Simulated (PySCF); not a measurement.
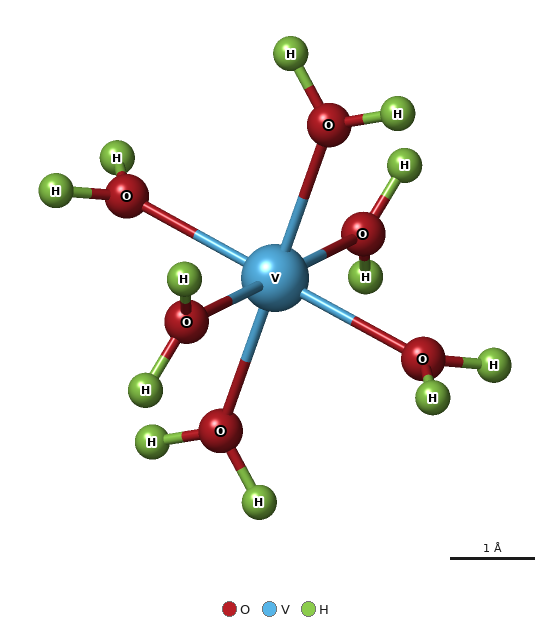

*The structure as given in the input (ball-and-stick view, seen at a tilt). Sticks mark near contacts.*

**EPR calculation, with input and output: VH₁₂O₆ (charge +2)**

VH₁₂O₆, charge +2, multiplicity 4, computed with UKS PBE0, IGLO-III on O, def2-TZVP-core on V, pcH-1 on H, non-relativistic, mean-field spin-orbit, GIAO (PySCF 2.14.0).

**Input**
```
{"job": {"kind": "epr"}, "charge": 2, "multiplicity": 4}
O      0.573569    -1.923139     0.736171
V     -0.004774    -0.000879     0.002173
O     -1.133333     0.374281     1.778340
O     -1.737639    -0.850232    -0.909990
O     -0.577298     1.927903    -0.724054
O      1.724841     0.850762     0.923989
O      1.124491    -0.371967    -1.774752
H      1.124169    -2.567825     0.270177
H      0.324954    -2.327866     1.578720
H     -2.057511     0.135145     1.934564
H     -0.803502     0.756936     2.603210
H     -2.406714    -0.376188    -1.423023
H     -2.005473    -1.779505    -0.897127
H     -1.134618     2.568421    -0.260744
H     -0.330804     2.330940    -1.567921
H      1.994992     1.779095     0.898722
H      2.400118     0.378733     1.430606
H      2.049202    -0.135265    -1.931784
H      0.792958    -0.757409    -2.597603
```

The first line tells a small driver script what to run in PySCF; the rest is the geometry in Å.

Launched with:
```bash
OMP_NUM_THREADS=1 python <driver script> task.json out
```

**What the program printed**
```
UKS, coarse grid
  cycle   1  E = -1401.36437916  |g| = 1.07e+00
  cycle   2  E = -1401.06930410  |g| = 1.36e+00
  cycle   3  E = -1401.70796083  |g| = 1.23e-01
  cycle   4  E = -1401.71196353  |g| = 4.44e-02
  cycle   5  E = -1401.71264488  |g| = 1.42e-02
  cycle   6  E = -1401.71269432  |g| = 1.91e-03
  cycle   7  E = -1401.71269473  |g| = 2.42e-04
UKS, final grid
  cycle   1  E = -1401.71269458  |g| = 2.52e-04
  cycle   2  E = -1401.71269459  |g| = 2.48e-04
  cycle   3  E = -1401.71269461  |g| = 6.39e-05
  cycle   4  E = -1401.71269462  |g| = 1.82e-05
E = -1401.71269462 Eh   <S^2> = 3.7534 (exact 3.7500)
g shifts (ppm)      1          2          3
  rmc          -480       -480       -480
  gc             33         34         34
  oz_so      -21626     -21600     -21462
  total      -22073     -22047     -21908
hyperfine (MHz)  atom isotope    a_iso     a_fc   dipolar eigenvalues
    0   17O       5.34       5.38     -1.06     -0.21      1.27
    1   51V    -199.66    -190.03     -0.37      0.06      0.31
    2   17O       5.30       5.34     -1.05     -0.21      1.27
    3   17O       5.39       5.42     -1.07     -0.21      1.28
    4   17O       5.32       5.36     -1.06     -0.21      1.27
    5   17O       5.35       5.38     -1.06     -0.21      1.27
    6   17O       5.32       5.35     -1.06     -0.21      1.27
    7    1H       2.02       2.01     -3.48     -3.29      6.78
    8    1H       1.90       1.89     -3.46     -3.25      6.71
    9    1H       1.97       1.96     -3.47     -3.28      6.75
   10    1H       1.94       1.93     -3.47     -3.27      6.74
   11    1H       2.02       2.01     -3.49     -3.29      6.78
   12    1H       1.97       1.96     -3.47     -3.27      6.75
   13    1H       1.97       1.96     -3.48     -3.29      6.77
   14    1H       1.90       1.89     -3.45     -3.25      6.71
   15    1H       1.94       1.93     -3.47     -3.27      6.75
   16    1H       1.95       1.94     -3.47     -3.27      6.75
   17    1H       1.96       1.95     -3.47     -3.27      6.74
   18    1H       1.97       1.97     -3.47     -3.28      6.75
zero-field splitting (cm-1)  D = 0.0199  E = 0.0042  (spin-spin 0.0068, spin-orbit 0.0131)
```

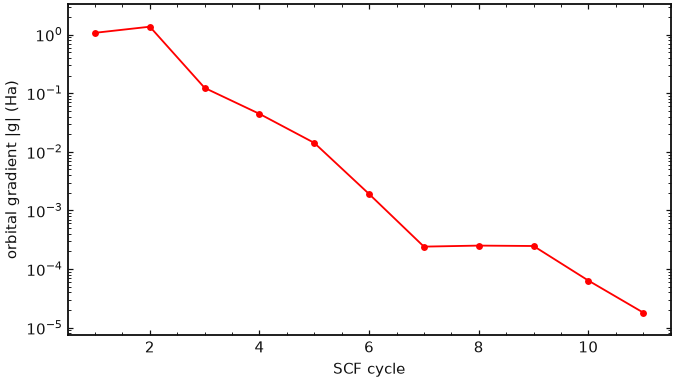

*Convergence of the self-consistent field: orbital gradient |g| against the SCF cycle.*

All cycles printed in the log are drawn one after another.

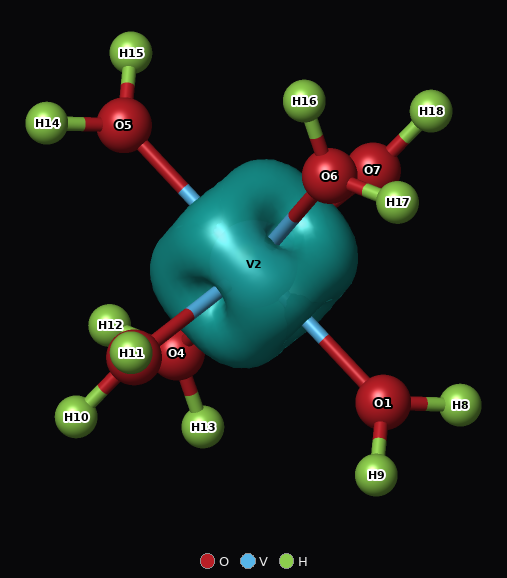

*Isosurface of the spin density (α minus β) at +0.1 e/Å³ (teal), seen from the side.*

The unpaired spin (3 electrons) lies mostly on V2 (about 2.8), in electrons by Hirshfeld's partition.

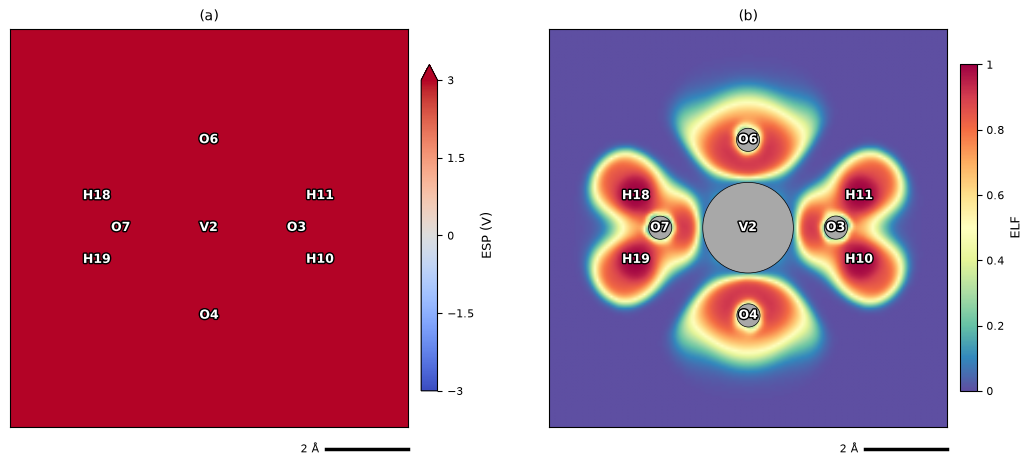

*(a) molecular electrostatic potential; (b) ELF on the plane of atoms O3, V2 and O6. Grey discs, where drawn, cover atomic cores.*

The plane passes through V, O and H nuclei. O–H (0.97 Å): the ELF climbs to about 1 towards the hydrogen, as it does in any bond to H (a covalent bond by its length). The potential has no marked negative region in this plane.

**Results in brief**

- outcome: converged
- total energy: −1401.712695 hartree
- ⟨S²⟩: 3.753
- isotropic g: 1.9803
- hardware: 1 CPU thread, shared host
- wall time: 8.3 min
- peak memory: 1.9 GiB

**Remarks**

DFT tends to underestimate g shifts of metal centres. The electronic state found may not be the lowest one.

Hardware used: one thread of Arm Neoverse V1. The machine was shared with other jobs.
